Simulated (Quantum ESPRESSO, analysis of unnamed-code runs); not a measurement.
# Vibrations at C_P in AlP (F-43m) from displaced atoms (Quantum ESPRESSO)

Aim: the highest vibrational modes at C_P in AlP (F-43m), charge −1, from forces under small displacements. Model: a cell of 64 host atoms with 1 P taken out and 1 C put in.

Calculated with Quantum ESPRESSO 7.5; Quantum ESPRESSO plane-wave DFT, LDA, GBRV 1.5 LDA potentials; relaxation and finite-displacement force constants of a defect supercell.

## Step 1: Set-up

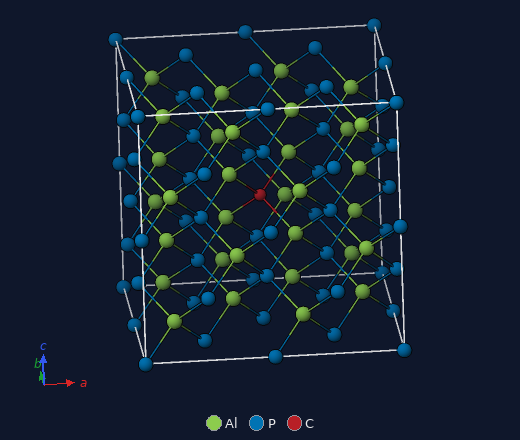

The starting structure, seen slightly off an axis (aluminium green, phosphorus blue, carbon red). Bonds to atoms that aren't drawn are left out. Some periodic images of atoms are drawn too.

The cell holds 64 atoms: 32 Al, 31 P and 1 C. Its edges and angles: a = 10.865 Å, b = 10.865 Å, c = 10.865 Å, α = 90.0°, β = 90.0°, γ = 90.0°. It derives from AlP. Nearest the centre at fractional (0.375, 0.375, 0.375): C8 at 0.02 Å, Al34 at 2.33 Å, Al19 at 2.35 Å, Al57 at 2.36 Å, Al12 at 2.36 Å, P53 at 3.81 Å, P7 at 3.84 Å, P21 at 3.84 Å. The cell carries charge −1.

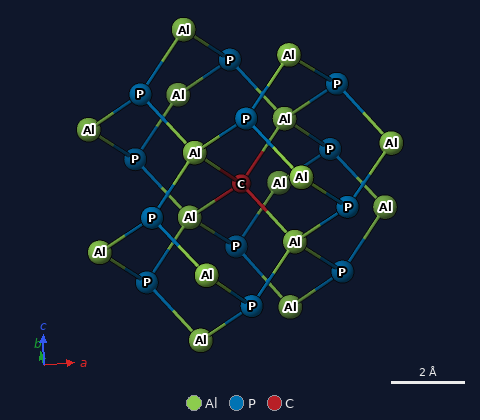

The atoms within 5 Å of the centre.

The host's cell was relaxed beforehand at this level; the supercell's shortest repeat is 10.9 Å, and it is sampled at the zone centre.

## Step 2: Relaxation

Harmonic modes want a structure without forces; the start is slightly displaced and has no symmetry.

Input file pw.in:

```
&CONTROL
  calculation = 'relax'
  prefix = 'pwscf'
  outdir = './tmp'
  pseudo_dir = './pseudo'
  tprnfor = .true.
  disk_io = 'low'
  nstep = 90
  forc_conv_thr = 0.00047
  etot_conv_thr = 0.0001
/
&SYSTEM
  ibrav = 0
  A = 10.86466025
  nat = 64
  ntyp = 3
  ecutwfc = 45
  ecutrho = 360
  nbnd = 136
  occupations = 'smearing'
  smearing = 'fd'
  degauss = 0.00073499
  tot_charge = -1
  nosym = .true.
/
&ELECTRONS
  conv_thr = 6d-08
  electron_maxstep = 100
  mixing_beta = 0.5
/
&IONS
  ion_dynamics = 'bfgs'
/
ATOMIC_SPECIES
Al    26.9815 al_lda_v1.uspp.F.UPF
P     30.9738 p_lda_v1.5.uspp.F.UPF
C     12.0110 c_lda_v1.2.uspp.F.UPF
CELL_PARAMETERS alat
   1.0000000003    0.0000000000    0.0000000000
   0.0000000000    0.0000000000   -1.0000000003
   0.0000000000    1.0000000003    0.0000000000
ATOMIC_POSITIONS alat
Al     0.0000016984    0.0004124550   -0.0003784810
Al    -0.0012295716    0.2493722711   -0.2513690901
Al     0.2500830357    0.2518503321   -0.0006795516
Al     0.2491433581    0.0006762872   -0.2495072737
P      0.1251455374    0.3737153745   -0.1250403858
P      0.1259599516    0.1231441465   -0.3756317950
P      0.3723751282    0.1232196346   -0.1275427418
C      0.3746754279    0.3732501343   -0.3746254863
Al     0.0002164142    0.4997419190   -0.0034746964
Al    -0.0007437318    0.7499330387   -0.2498435631
Al     0.2478874594    0.7493404031   -0.0013509660
Al     0.2488833008    0.5014647012   -0.2511149010
P      0.1249550998    0.8762210093   -0.1258057322
P      0.1248457818    0.6251525095   -0.3749119415
P      0.3733086598    0.6251051211   -0.1231239771
P      0.3728639766    0.8761864838   -0.3748352172
Al    -0.0008856288    0.0027618211   -0.4989476068
Al    -0.0016557659    0.2501028789   -0.7492038093
Al     0.2497393631    0.2509428417   -0.5000918355
Al     0.2509212174    0.0019860574   -0.7509328351
P      0.1252804579    0.3743603470   -0.6248242905
P      0.1233609319    0.1242002029   -0.8752708729
P      0.3762408542    0.1265811199   -0.6268272931
P      0.3739028986    0.3758931299   -0.8777507809
Al    -0.0006394630    0.4998656836   -0.4982645363
Al     0.0009518069    0.7495482418   -0.7505088646
Al     0.2496545745    0.7521034200   -0.5005909412
Al     0.2495807319    0.5004867927   -0.7501667387
P      0.1247276249    0.8734618935   -0.6250159070
P      0.1243875816    0.6266099830   -0.8740983312
P      0.3749666669    0.6259227824   -0.6254692319
P      0.3764525900    0.8749925455   -0.8741945692
Al     0.4982177632    0.0004786345   -0.0023307735
Al     0.4971899782    0.2495796323   -0.2512424608
Al     0.7502264953    0.2530991627   -0.0011482962
Al     0.7491385693    0.0002835854   -0.2493193346
P      0.6247564499    0.3747156880   -0.1240301635
P      0.6257177966    0.1235728834   -0.3751093197
P      0.8750487181    0.1235441543   -0.1246412602
P      0.8738154858    0.3763420578   -0.3747338907
Al     0.5001232987    0.4991840128   -0.0001637555
Al     0.4972418656    0.7484379530   -0.2494990551
Al     0.7470612516    0.7511688474   -0.0024107010
Al     0.7510447708    0.4988326875   -0.2489245071
P      0.6251807944    0.8728782106   -0.1232753965
P      0.6269904543    0.6249091484   -0.3753781752
P      0.8747792842    0.6236536824   -0.1234832659
P      0.8742504712    0.8749293256   -0.3760952434
Al     0.4991356292   -0.0017640568   -0.4982644613
Al     0.4997872633    0.2513335737   -0.7499816040
Al     0.7490412907    0.2495489709   -0.5007734680
Al     0.7500109887   -0.0005181020   -0.7504140790
P      0.6230967082    0.3738860501   -0.6227163703
P      0.6240732802    0.1235446939   -0.8745342798
P      0.8769429126    0.1229925406   -0.6252878902
P      0.8741273740    0.3725686961   -0.8739853435
Al     0.4999676329    0.5000986344   -0.5010386587
Al     0.5006278856    0.7492554339   -0.7501972957
Al     0.7484699099    0.7483210208   -0.4981561341
Al     0.7492998798    0.5004027008   -0.7500466521
P      0.6243909450    0.8742986977   -0.6241300937
P      0.6245832348    0.6247909136   -0.8749693207
P      0.8766243147    0.6259395293   -0.6244717735
P      0.8742219206    0.8730920224   -0.8736890574
K_POINTS gamma
```

The run is started by

```
> OMP_NUM_THREADS=1 mpirun -n 4 pw.x -in pw.in > pw.out
```

Output:

```text
[shortened: banners, details of potentials and solvers, and blank lines are left out]
     gamma-point specific algorithms are used
     bravais-lattice index     =            0
     lattice parameter (alat)  =      20.5312  a.u.
     unit-cell volume          =    8654.5612 (a.u.)^3
     number of atoms/cell      =           64
     number of atomic types    =            3
     number of electrons       =       256.00
     number of Kohn-Sham states=          136
     kinetic-energy cutoff     =      45.0000  Ry
     charge density cutoff     =     360.0000  Ry
     scf convergence threshold =      6.0E-08
     mixing beta               =       0.5000
     number of iterations used =            8  plain     mixing
     energy convergence thresh.=      1.0E-04
     force convergence thresh. =      4.7E-04
     Exchange-correlation= SLA  PZ   NOGX NOGC
                           (   1   1   0   0   0   0   0)
     nstep                     =           90
     crystal axes: (cart. coord. in units of alat)
               a(1) = (   1.000000   0.000000   0.000000 )
               a(2) = (   0.000000   0.000000  -1.000000 )
               a(3) = (   0.000000   1.000000   0.000000 )
     PseudoPot. # 1 for Al read from file:
     al_lda_v1.uspp.F.UPF
     Pseudo is Ultrasoft + core correction, Zval =  3.0
[...]
PseudoPot. # 2 for P  read from file:
     p_lda_v1.5.uspp.F.UPF
     Pseudo is Ultrasoft + core correction, Zval =  5.0
[...]
PseudoPot. # 3 for C  read from file:
     c_lda_v1.2.uspp.F.UPF
     Pseudo is Ultrasoft + core correction, Zval =  4.0
     atomic species   valence    mass     pseudopotential
     Al                3.00    26.98150     Al( 1.00)
     P                 5.00    30.97380     P ( 1.00)
     C                 4.00    12.01100     C ( 1.00)
     No symmetry found
     site n.     atom                  positions (alat units)
         1        Al     tau(   1) = (   0.0000017   0.0004125  -0.0003785  )
         2        Al     tau(   2) = (  -0.0012296   0.2493723  -0.2513691  )
         3        Al     tau(   3) = (   0.2500830   0.2518503  -0.0006796  )
         4        Al     tau(   4) = (   0.2491434   0.0006763  -0.2495073  )
[...]
number of k points=     1  Fermi-Dirac smearing, width (Ry)=  0.0007
                       cart. coord. in units 2pi/alat
        k(    1) = (   0.0000000   0.0000000   0.0000000), wk =   2.0000000
     Dense  grid:   498822 G-vectors     FFT dimensions: ( 125, 125, 125)
     Smooth grid:   176222 G-vectors     FFT dimensions: (  90,  90,  90)
     starting charge     254.9253, renormalised to     256.0000
     Self-consistent Calculation
     iteration #  1     ecut=    45.00 Ry     beta= 0.50
     total energy              =    -707.48106287 Ry
     estimated scf accuracy    <       3.84917249 Ry
     iteration #  2     ecut=    45.00 Ry     beta= 0.50
     total energy              =    -706.44896608 Ry
     estimated scf accuracy    <       9.19887220 Ry
     iteration #  3     ecut=    45.00 Ry     beta= 0.50
     total energy              =    -708.31004998 Ry
     estimated scf accuracy    <       1.96001684 Ry
[...]
estimated scf accuracy    <       0.00008105 Ry
     iteration # 10     ecut=    45.00 Ry     beta= 0.50
     total energy              =    -708.33129077 Ry
     estimated scf accuracy    <       0.00004977 Ry
[... 119 further cycles ...]
     iteration #  7     ecut=    45.00 Ry     beta= 0.50
     total energy              =    -708.53868808 Ry
     estimated scf accuracy    <          3.6E-09 Ry
     iteration #  8     ecut=    45.00 Ry     beta= 0.50
     End of self-consistent calculation
          k = 0.0000 0.0000 0.0000 ( 21934 PWs)   bands (ev):
    -6.6541  -5.7761  -5.7437  -5.7436  -5.7434  -5.7344  -5.7343  -5.0775
    -5.0702  -5.0700  -5.0698  -5.0486  -5.0485  -5.0482  -5.0460  -5.0458
    -5.0236  -5.0233  -5.0231  -4.9006  -4.8719  -4.8716  -4.8712  -4.2579
    -4.2405  -4.2404  -4.1603  -4.1482  -4.1481  -4.1479  -4.1273  -4.1271
[...]
the Fermi energy is     5.9064 ev
!    total energy              =    -708.53868808 Ry
     estimated scf accuracy    <          5.4E-10 Ry
     smearing contrib. (-TS)   =       0.00000000 Ry
     internal energy E=F+TS    =    -708.53868808 Ry
     The total energy is F=E-TS. E is the sum of the following terms:
     one-electron contribution =     110.42770409 Ry
     hartree contribution      =      61.02228132 Ry
     xc contribution           =    -324.22244248 Ry
     ewald contribution        =    -555.76623100 Ry
     convergence has been achieved in   8 iterations
     Forces acting on atoms (cartesian axes, Ry/au):
     atom    1 type  1   force =     0.00056025    0.00046908   -0.00059936
     atom    2 type  1   force =    -0.00014864    0.00017333    0.00023429
     atom    3 type  1   force =    -0.00000419    0.00005699    0.00033412
     atom    4 type  1   force =     0.00016368   -0.00017353    0.00008313
[...]
Total force =     0.002746     Total SCF correction =     0.000049
     Energy error            =      2.6E-05 Ry
     Gradient error          =      6.0E-04 Ry/Bohr
     number of scf cycles    =  14
     number of bfgs steps    =  13
     energy             old  =    -708.5386618934 Ry
     energy             new  =    -708.5386880834 Ry
     CASE: energy            _new < energy            _old
     new trust radius        =       0.0027237141 bohr
     new conv_thr            =       0.0000000006 Ry
ATOMIC_POSITIONS (alat)
Al              -0.0004124638        0.0001024334       -0.0000166341
Al               0.0014613240        0.2497758775       -0.2504966014
Al               0.2495938201        0.2501855363       -0.0023597548
Al               0.2494320297        0.0019131069       -0.2503245387
[...]
Self-consistent Calculation
     iteration #  1     ecut=    45.00 Ry     beta= 0.50
     total energy              =    -708.53869757 Ry
     estimated scf accuracy    <       0.00000395 Ry
     iteration #  2     ecut=    45.00 Ry     beta= 0.50
     total energy              =    -708.53869799 Ry
     estimated scf accuracy    <       0.00000459 Ry
     iteration #  3     ecut=    45.00 Ry     beta= 0.50
     total energy              =    -708.53869881 Ry
     estimated scf accuracy    <       0.00000018 Ry
[...]
estimated scf accuracy    <       0.00000001 Ry
     iteration #  6     ecut=    45.00 Ry     beta= 0.50
     total energy              =    -708.53869889 Ry
     estimated scf accuracy    <          2.5E-09 Ry
     iteration #  7     ecut=    45.00 Ry     beta= 0.50
     total energy              =    -708.53869889 Ry
     estimated scf accuracy    <          6.1E-10 Ry
     iteration #  8     ecut=    45.00 Ry     beta= 0.50
     End of self-consistent calculation
          k = 0.0000 0.0000 0.0000 ( 21934 PWs)   bands (ev):
    -6.6541  -5.7750  -5.7437  -5.7436  -5.7434  -5.7351  -5.7350  -5.0752
    -5.0705  -5.0704  -5.0703  -5.0486  -5.0484  -5.0479  -5.0471  -5.0469
    -5.0238  -5.0235  -5.0234  -4.9019  -4.8713  -4.8709  -4.8705  -4.2573
    -4.2411  -4.2410  -4.1609  -4.1479  -4.1478  -4.1477  -4.1271  -4.1269
[...]
the Fermi energy is     5.9066 ev
!    total energy              =    -708.53869889 Ry
     estimated scf accuracy    <          5.9E-11 Ry
     smearing contrib. (-TS)   =       0.00000000 Ry
     internal energy E=F+TS    =    -708.53869889 Ry
     The total energy is F=E-TS. E is the sum of the following terms:
     one-electron contribution =     110.41647329 Ry
     hartree contribution      =      61.02798927 Ry
     xc contribution           =    -324.22269140 Ry
     ewald contribution        =    -555.76047004 Ry
     convergence has been achieved in   8 iterations
     Forces acting on atoms (cartesian axes, Ry/au):
     atom    1 type  1   force =     0.00031041    0.00017063   -0.00030053
     atom    2 type  1   force =    -0.00004177    0.00013901    0.00017974
     atom    3 type  1   force =     0.00000127   -0.00002430    0.00028097
     atom    4 type  1   force =     0.00017247   -0.00013474    0.00004343
[...]
Total force =     0.001994     Total SCF correction =     0.000011
     Energy error            =      1.1E-05 Ry
     Gradient error          =      3.8E-04 Ry/Bohr
     bfgs converged in  15 scf cycles and  14 bfgs steps
     (criteria: energy <  1.0E-04 Ry, force <  4.7E-04 Ry/Bohr)
     End of BFGS Geometry Optimization
     Final energy             =    -708.5386988858 Ry
Begin final coordinates
ATOMIC_POSITIONS (alat)
Al              -0.0004124638        0.0001024334       -0.0000166341
Al               0.0014613240        0.2497758775       -0.2504966014
Al               0.2495938201        0.2501855363       -0.0023597548
Al               0.2494320297        0.0019131069       -0.2503245387
[...]
End final coordinates
   JOB DONE.
```

It took 12 min on 4 MPI ranks of Arm Neoverse V1, shared host; peak memory 2.7 GiB.

Step by step:

```tsv
step	energy less that of the first step (eV)
0	0.0000
1	-0.8603
2	-1.5955
3	-2.3352
4	-2.5990
5	-2.6711
6	-2.7573
7	-2.8007
8	-2.8121
9	-2.8172
10	-2.8197
11	-2.8207
12	-2.8213
13	-2.8217
14	-2.8218
```

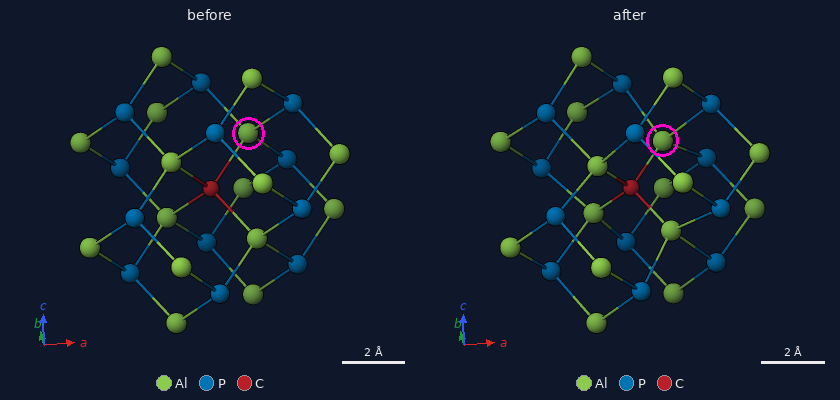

Before and after: the atoms that start within 5 Å of the centre. Al57, which moves most, is ringed if it is among them.

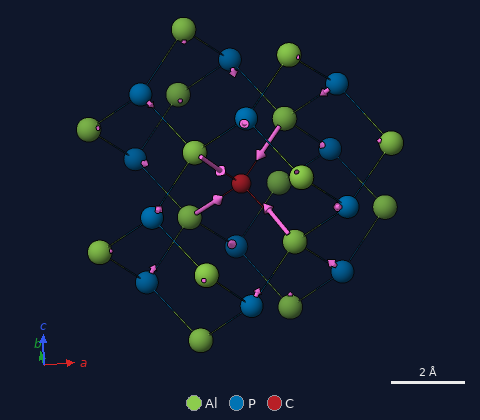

Displacements in the relaxation near the centre, exaggerated; the longest in the cell stands for 0.37 Å.

The atoms that moved most (Å):

```tsv
atom	dx	dy	dz	length
Al57	-0.210	-0.208	0.217	0.367
Al12	0.213	-0.223	-0.197	0.366
Al19	0.207	0.196	0.205	0.351
Al34	-0.182	0.210	-0.195	0.340
P46	-0.082	-0.057	-0.013	0.101
P38	-0.068	0.069	0.019	0.099
P15	-0.008	-0.059	-0.075	0.095
P37	-0.059	-0.018	-0.066	0.090
```

First to last step the energy falls by 2.822 eV; the largest move, 0.37 Å, is that of Al57 and 1 other atom alike.

## Step 3: Displaced atoms

Forces at +u and −u give one row of force constants by a central difference; the threshold is tighter, since small differences of forces are read.

5 atoms, the light atom and those nearest to it (C8, Al12, Al19, Al34 and Al57) are moved by ±0.015 Å along x, y and z, one at a time: 30 runs. The first:

Input file pw.in:

```
&CONTROL
  calculation = 'scf'
  prefix = 'pwscf'
  outdir = './tmp'
  pseudo_dir = './pseudo'
  tprnfor = .true.
  disk_io = 'low'
/
&SYSTEM
  ibrav = 0
  A = 10.86466025
  nat = 64
  ntyp = 3
  ecutwfc = 45
  ecutrho = 360
  nbnd = 136
  occupations = 'smearing'
  smearing = 'fd'
  degauss = 0.00073499
  tot_charge = -1
  nosym = .true.
/
&ELECTRONS
  conv_thr = 1d-09
  electron_maxstep = 100
  mixing_beta = 0.5
  startingpot = 'file'
  startingwfc = 'file'
/
ATOMIC_SPECIES
Al    26.9815 al_lda_v1.uspp.F.UPF
P     30.9738 p_lda_v1.5.uspp.F.UPF
C     12.0110 c_lda_v1.2.uspp.F.UPF
CELL_PARAMETERS alat
   1.0000000003    0.0000000000    0.0000000000
   0.0000000000    0.0000000000   -1.0000000003
   0.0000000000    1.0000000003    0.0000000000
ATOMIC_POSITIONS alat
Al    -0.0004124638    0.0001024334   -0.0000166341
Al     0.0014613240    0.2497758775   -0.2504966014
[... 5 atom lines left out ...]
C      0.3759606001    0.3750199988   -0.3751879058
[... 3 atom lines left out ...]
Al     0.2685060729    0.4808982778   -0.2692042603
[... 6 atom lines left out ...]
Al     0.2687460037    0.2690052341   -0.4812370491
[... 14 atom lines left out ...]
Al     0.4804431094    0.2688972982   -0.2692129641
[... 11 atom lines left out ...]
P      0.6194645058    0.6196402272   -0.3765372505
[... 10 atom lines left out ...]
Al     0.4806290829    0.4809412703   -0.4810846782
[... 6 atom lines left out ...]
P      0.8743694752    0.8747111711   -0.8750415569
K_POINTS gamma
```

Output:

```text
[shortened: banners, details of potentials and solvers, and blank lines are left out]
[banner, memory and clock lines left out]
     gamma-point specific algorithms are used
     bravais-lattice index     =            0
     lattice parameter (alat)  =      20.5312  a.u.
     unit-cell volume          =    8654.5612 (a.u.)^3
     number of atoms/cell      =           64
     number of atomic types    =            3
     number of electrons       =       256.00
     number of Kohn-Sham states=          136
     kinetic-energy cutoff     =      45.0000  Ry
     charge density cutoff     =     360.0000  Ry
     scf convergence threshold =      1.0E-09
     mixing beta               =       0.5000
     number of iterations used =            8  plain     mixing
     Exchange-correlation= SLA  PZ   NOGX NOGC
                           (   1   1   0   0   0   0   0)
     crystal axes: (cart. coord. in units of alat)
               a(1) = (   1.000000   0.000000   0.000000 )
[...]
The initial density is read from file :
     ./tmp/pwscf.save/charge-density
     Self-consistent Calculation
     iteration #  1     ecut=    45.00 Ry     beta= 0.50
     total energy              =    -708.53611213 Ry
     estimated scf accuracy    <       0.00862871 Ry
     iteration #  2     ecut=    45.00 Ry     beta= 0.50
[...]
total energy              =    -708.53857252 Ry
     estimated scf accuracy    <          1.4E-09 Ry
     iteration # 12     ecut=    45.00 Ry     beta= 0.50
[...]
k = 0.0000 0.0000 0.0000 ( 21934 PWs)   bands (ev):
    -6.6541  -5.7750  -5.7438  -5.7437  -5.7433  -5.7351  -5.7349  -5.0755
[...]
the Fermi energy is     5.9066 ev
!    total energy              =    -708.53857252 Ry
     estimated scf accuracy    <          6.4E-11 Ry
[...]
convergence has been achieved in  12 iterations
     Forces acting on atoms (cartesian axes, Ry/au):
     atom    1 type  1   force =     0.00027276    0.00017996   -0.00031000
[...]
Total force =     0.010562     Total SCF correction =     0.000017
```

The job ended after 58 s (4 MPI ranks; peak memory 2.4 GiB).

Force on C8 when it is itself moved (eV/Å):

```tsv
move	Fx	Fy	Fz
−x	0.2305	-0.0062	0.0051
+x	-0.2298	-0.0067	0.0056
−y	0.0006	0.2238	0.0053
+y	0.0001	-0.2366	0.0054
−z	0.0002	-0.0064	0.2355
+z	0.0006	-0.0064	-0.2248
```

The 30 runs took 28 min together.

## Step 4: The modes

The force constants among the moved atoms are symmetrised, corrected on the diagonal by the sum over all atoms, weighted by the masses and diagonalised.

Frequencies (cm⁻¹): 235, 235, 235, 287, 287, 287, 323, 323, 326, 326, 326, 421, 640, 640, 640.

The highest, neighbours within 1.3 cm⁻¹ together:

```tsv
mode (cm⁻¹)	modes	mostly on	share
640	3	C8	0.82
421	1	4 Al atoms	1.00
326	3	4 Al atoms	0.99
323	2	4 Al atoms	1.00
287	3	4 Al atoms	1.00
```

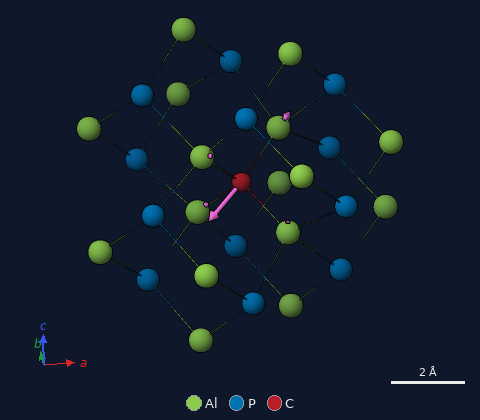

Displacements in the mode at 640 cm⁻¹; arrows are exaggerated.

With one mass changed (modes that lie mostly on that atom and can be followed):

```tsv
atom	new mass (u)	mode (cm⁻¹)	with the new mass (cm⁻¹)	old over new
C8	13.003	640	620	1.033
C8	13.003	640	620	1.033
C8	13.003	640	619	1.033
```

## Step 5: What came out

```
atoms displaced      : 5
highest modes        : 640 (3 modes), 421, 326 (3 modes), 323 (2 modes) cm⁻¹
highest mode lies on : C8, share 0.82
```

**Reading.** The highest mode lies at 640 cm⁻¹, with a share of 0.82 on C8. In the relaxed cell the nearest neighbours of C8 are Al57 at 1.99 Å, Al19 at 1.99 Å and Al12 at 1.99 Å. A mass of 13.00 u on C8 moves the 640 cm⁻¹ mode to 620 cm⁻¹, a ratio of 1.033 against 1.040 for the atom alone on a fixed wall. The host's spectrum isn't part of this session; modes inside it are discrete here only because the other atoms are held. The runs told in this session's steps took 41 min of wall time together, on 4 MPI ranks. Limits: harmonic modes at zero temperature, one cell at the zone centre, and LDA's own bond lengths, which move frequencies by a few per cent; hydrogen in a bridge or a short hydrogen bond is strongly anharmonic, and modes on the outer displaced atoms depend on the cut.

[Logs are printed without paths, hosts, clocks, repeated set-up lines and the standing remarks that a program may print on its own settings, such as how far it seeks lower states.]

[Hosts, paths, dates, database ids (printed as entryN), source tags and the programs' standing remarks are cut or masked in the printed files.]
